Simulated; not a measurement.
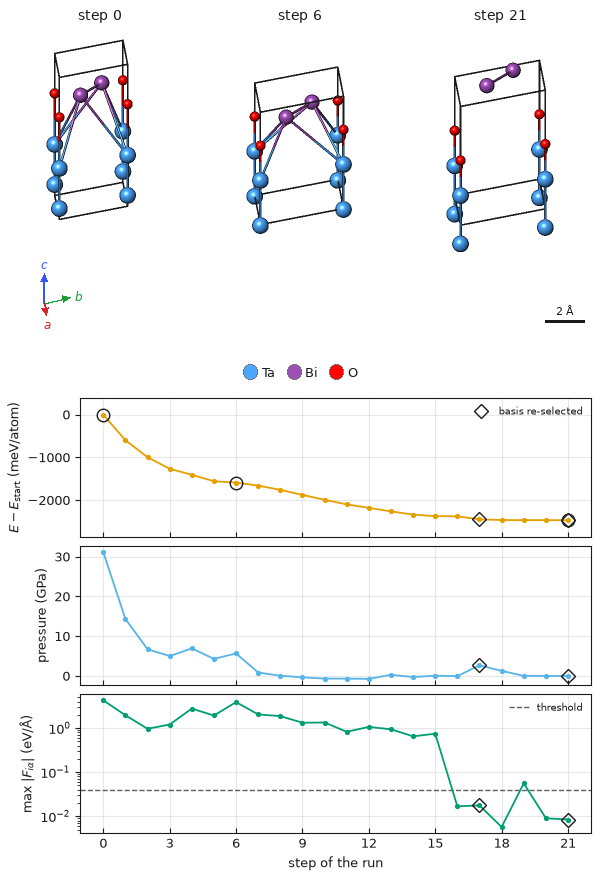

Frames of a relaxation of solid Ta$_{2}$Bi$_{2}$O (a generated structure, set up in P6mm) (coarse preliminary run), marked on the history of the run. A ball-and-stick model of the cell of the calculation, seen from a free direction.

Method: DFT PBE, scalar-relativistic, plane waves, PAW.

The input:
```yaml
crystal:
  lattice:
    - [4.2311517, 0.0, 0.0]
    - [-2.11557585, 3.66428486, 0.0]
    - [0.0, 0.0, 7.69995603]
  atoms:
    - { symbol: Ta, position: [0.0, 0.0, 0.35957223] }
    - { symbol: Ta, position: [0.0, 0.0, 0.07626603] }
    - { symbol: Bi, position: [0.33333333, 0.66666667, 0.7877436] }
    - { symbol: Bi, position: [0.66666667, 0.33333333, 0.7877436] }
    - { symbol: O, position: [0.0, 0.0, 0.71872547] }
basis:
  ecutwfc: 420
kpoints:
  mp_grid: { grid: [6, 6, 2] }
hamiltonian:
  xc: pbe
scf:
  occupations: { method: gaussian, width: 0.1 }
  lower_state_search: "off"
output:
  forces: true
  stress: true
  eigenvalues: true
relax:
  adjacent_minimum: "off"
  f_tol: 0.04
  max_steps: 70
  cell: { stress_tol: 0.4 }
```

Launched with:
```bash
dft run input.yaml --threads 1 --pin off --max-ram 2560MiB --backend cpu --events-out ev --progress --plain --runs-dir out
```

### What happens along the run?

The largest moves relative to the cell, 1.66 Å, are those of Bi3 and Bi4. Bi4 goes along +c. By element the largest moves are Bi 1.66 Å, Ta 1.50 Å, O 1.11 Å. The volume changes by +29.1 %, with a = b 4.231 → 5.257 Å (+24.3 %), c 7.700 → 6.441 Å (−16.4 %). Some distances before and after: Ta1–Bi3 4.103 → 5.962 Å, Ta1–Bi3 (another image) 5.035 → 3.306 Å, Ta1–O5 2.765 → 1.911 Å, Ta2–O5 2.753 → 1.911 Å. Bond angles that change, for instance: Ta2–Bi4–Ta2 79.7° → 105.3°, Ta2–Bi4–Bi3 137.7° → 156.7°, Ta2–Bi4–Bi3 68.3° → 62.7°. The space group (tolerance 0.01 Å) goes from P6mm (No. 183) to P6/mmm (No. 191). Over 19 accepted moves (21 points after the start) the energy falls by 2468 meV per atom. The largest force component goes from 4.3 to 0.0084 eV/Å. The pressure goes from 31.13 to 0.01 GPa. The SCF was repeated twice at an unchanged geometry on a basis and grid sized afresh for the cell, which shifted the energy by 72.2 meV per atom at most. Energy changes below include the shifts from bases selected anew. From step 0 to 6: Ta2 moves most (0.52 Å), volume +17.4 %, energy −1588 meV per atom. From step 6 to 21: Bi atoms move most (1.44 Å), volume +10.0 %, energy −880 meV per atom.

| step | E − E(0), meV/atom | largest force component, eV/Å | pressure, GPa | volume, Å³/atom | note |
| --- | --- | --- | --- | --- | --- |
| 0 | 0.00 | 4.2866 | 31.13 | 23.876 |  |
| 1 | -597.92 | 1.9639 | 14.35 | 26.211 |  |
| 2 | -995.18 | 0.9684 | 6.72 | 27.106 |  |
| 3 | -1265.26 | 1.2088 | 5.01 | 27.260 |  |
| 4 | -1405.62 | 2.7794 | 6.95 | 27.382 |  |
| 5 | -1557.58 | 1.9375 | 4.30 | 27.735 |  |
| 6 | -1588.04 | 3.8987 | 5.67 | 28.036 |  |
| 7 | -1659.41 | 2.0510 | 0.87 | 29.365 |  |
| 8 | -1758.29 | 1.8750 | 0.07 | 30.045 |  |
| 9 | -1875.56 | 1.3275 | -0.33 | 30.399 |  |
| 10 | -1991.01 | 1.3429 | -0.65 | 30.494 |  |
| 11 | -2096.93 | 0.8272 | -0.66 | 30.285 |  |
| 12 | -2179.09 | 1.0666 | -0.73 | 30.070 |  |
| 13 | -2262.25 | 0.9427 | 0.30 | 29.441 |  |
| 14 | -2335.81 | 0.6523 | -0.27 | 29.507 |  |
| 15 | -2373.44 | 0.7474 | 0.08 | 29.297 |  |
| 16 | -2376.41 | 0.0168 | -0.04 | 29.320 |  |
| 17 | -2448.66 | 0.0176 | 2.69 | 29.320 | same geometry, new basis |
| 18 | -2462.85 | 0.0057 | 1.28 | 30.079 |  |
| 19 | -2466.58 | 0.0558 | 0.04 | 30.811 |  |
| 20 | -2466.59 | 0.0090 | 0.00 | 30.835 |  |
| 21 | -2468.02 | 0.0084 | 0.01 | 30.835 | same geometry, new basis |

Limits of the set-up: the k-point mesh may be coarse for a cell with partly filled bands.

Timing: the PBE cell relaxation behind this (5 atoms in its input) took 4 min (wall time) on one thread of AMD EPYC (Zen 3), with a peak memory of 0.43 GiB. The host was shared, and the program was a development build.
